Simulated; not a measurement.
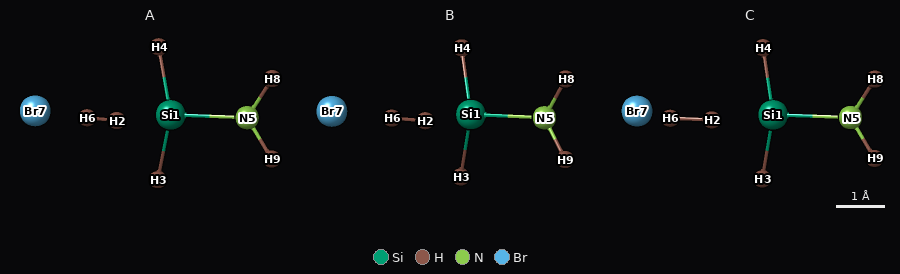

3 geometries from one constrained relaxation of SiNH₆Br, in shuffled order. A ball-and-stick model, seen face on.

The reaction that was planned forms Si1–Br7, H2–H6 and breaks Si1–H2, H6–Br7 (atoms numbered from 1 in input order).

Theory: RKS PBE0-D4/def2-SVP. (held fixed: the distance between atoms 1 (Si) and 7 (Br), the distance between atoms 2 (H) and 6 (H), the distance between atoms 1 (Si) and 2 (H), the distance between atoms 6 (H) and 7 (Br), counting from 1; force threshold 0.04 eV/Å; at most 150 steps)

### Put them in the order of the run, from the start to the converged end.

C, A, B. They are steps 0, 2, 6, at +37.8 kJ/mol, +3.67 kJ/mol relative to the last. Over 6 geometry steps the energy falls by 37.8 kJ/mol. The largest force component left free by the constraints goes from 0.83 to 0.014 eV/Å. The atom that moves furthest after the best rigid fit is H6 (0.47 Å). By element the largest moves are H 0.47 Å, Br 0.19 Å, N 0.15 Å, Si 0.10 Å. Some distances before and after: Si1–H6 2.439 → 1.993 Å, Si1–H3 1.442 → 1.471 Å, N5–H8 1.007 → 1.015 Å, Si1–N5 1.709 → 1.703 Å. Bond angles that change, for instance: H3–Si1–H4 144.0° → 133.1°, H3–Si1–N5 103.2° → 106.6°. The run took 25 s on 4 threads of Intel Xeon @ 2.50GHz (shared host).
